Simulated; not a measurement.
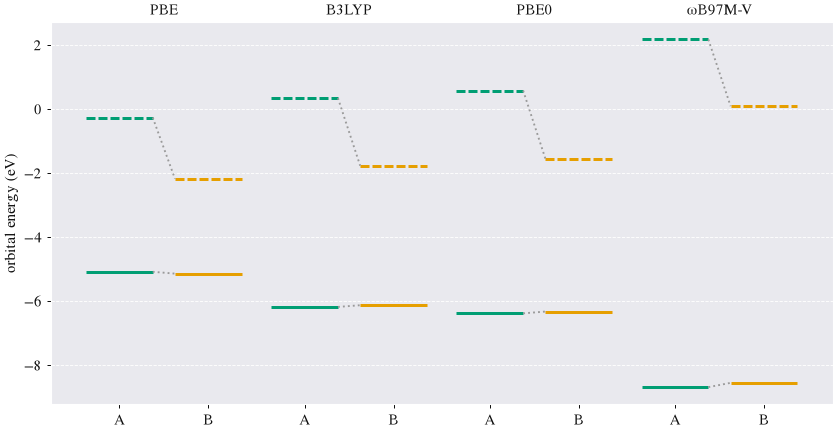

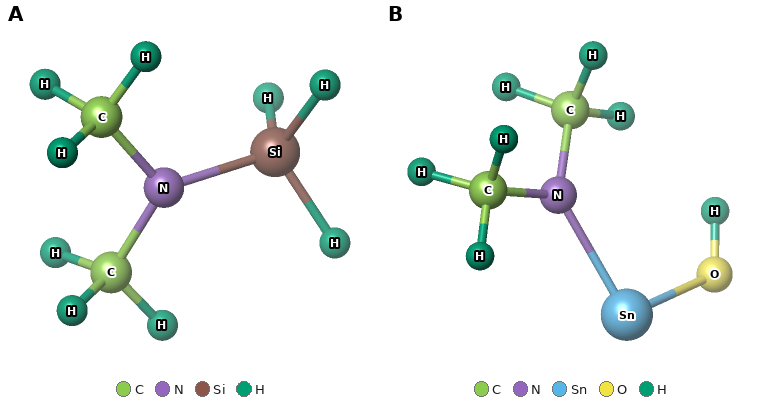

One change: A, C₂H₉NSi (SMILES CN(C)[SiH3]), becomes B, C₂H₇NOSn (SMILES C[N](C)[Sn][OH]). SiH₃ on N is replaced by SnHO (bound through Sn). HOMO (solid) and LUMO (dashed) computed in def2-TZVPP at PBE0-D4/def2-TZVP geometries, both minima by their frequencies, gas phase. Empty levels above zero depend strongly on the basis.

What does the change do to HOMO and LUMO?

PBE: the HOMO falls by 0.06 eV, the LUMO falls by 1.91 eV, and the separation goes from 4.82 to 2.96 eV. B3LYP: the HOMO rises by 0.05 eV, the LUMO falls by 2.11 eV, and the separation goes from 6.52 to 4.36 eV. PBE0: the HOMO rises by 0.06 eV, the LUMO falls by 2.13 eV, and the separation goes from 6.96 to 4.77 eV. ωB97M-V: the HOMO rises by 0.13 eV, the LUMO falls by 2.08 eV, and the separation goes from 10.85 to 8.64 eV.

Do the functionals agree on the effect?

Not on every direction; the HOMO shift lies between −0.06 and 0.13 eV and the LUMO shift between −2.13 and −1.91 eV, while the separations themselves differ by up to 6.0 eV between functionals.

Note: core potentials past krypton; spin-orbit coupling is left out, and with Sn it can shift these values; one conformer of each flexible molecule.
